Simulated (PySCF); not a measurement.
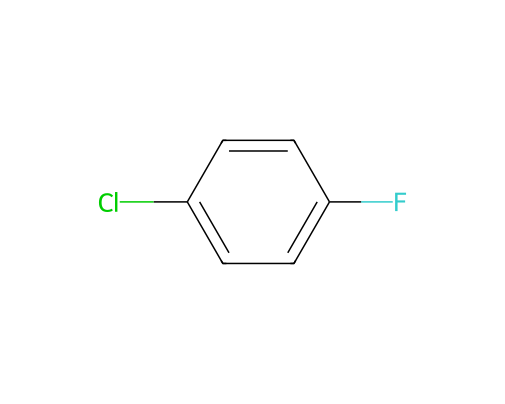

Source: calculation with PySCF.

A structural formula.

Give its SMILES.

Fc1ccc(Cl)cc1

Give the formula, hydrogens included.

C6H4ClF.

An optimisation with PBE0-D3(BJ)/def2-SVP gave a structure of which point group?

C2v.

The PBE0-D3(BJ)/def2-SVP geometry optimisation behind this (12 atoms in its input) took 30 s on one thread (processor not recorded).
